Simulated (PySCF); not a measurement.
```yaml
atoms:
  - { symbol: O, position_ang: [-1.2642, 2.0589, -0.7583] }
  - { symbol: C, position_ang: [-0.3403, 1.4878, -0.2365] }
  - { symbol: C, position_ang: [-0.3278, 0.0206, -0.1779] }
  - { symbol: Si, position_ang: [-1.8994, -0.6803, -1.0012] }
  - { symbol: C, position_ang: [0.6489, -0.6960, 0.3730] }
  - { symbol: C, position_ang: [1.8774, -0.1162, 1.0139] }
  - { symbol: F, position_ang: [1.5940, 0.6887, 2.0552] }
  - { symbol: F, position_ang: [2.6880, -1.0726, 1.4842] }
  - { symbol: F, position_ang: [2.6133, 0.6215, 0.1614] }
  - { symbol: H, position_ang: [0.5040, 2.0431, 0.2022] }
  - { symbol: H, position_ang: [-1.8835, -0.2610, -2.3970] }
  - { symbol: H, position_ang: [-3.0436, -0.1825, -0.2481] }
  - { symbol: H, position_ang: [-1.7866, -2.1370, -0.8876] }
  - { symbol: H, position_ang: [0.6192, -1.7755, 0.3944] }
```

Geometry: GFN2-xTB.

Level of theory: CAM-B3LYP/def2-SVPD, SCF density, gas phase in PySCF 2.14.0.

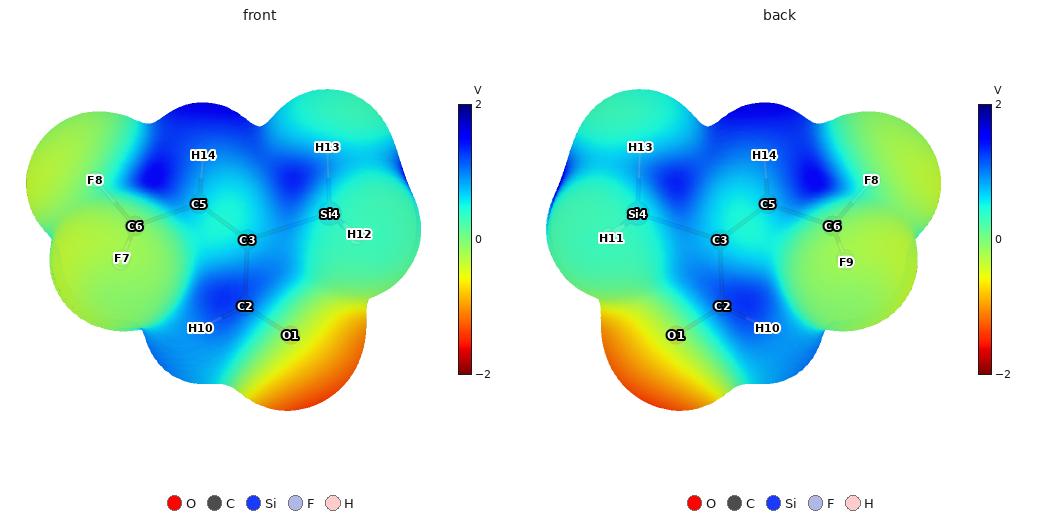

C4H5F3OSi (SMILES O=C/C([SiH3])=C\C(F)(F)F). The electrostatic potential painted on the density surface at 0.002 e/bohr³, seen from the front and from behind; red is negative and blue positive.

Q: Which sites attract a positive test charge, and which a negative one?

A: A positive charge is drawn to the negative regions and a negative charge to the positive ones. The most negative region (about −1.4 V) lies over O1, the most positive (about +1.6 V) over Si4 and H14. O1 is a likely acceptor of a hydrogen bond.

Q: How polar is the molecule by this calculation?

A: Its dipole moment is 2.10 D.

Run time: the TDDFT CAM-B3LYP/def2-SVPD run behind this (14 atoms in its input) needed 2.7 min of wall time on one thread of Intel Xeon at 2.5 GHz, with a peak memory of 1.1 GiB. The host was shared, so the time is rough.
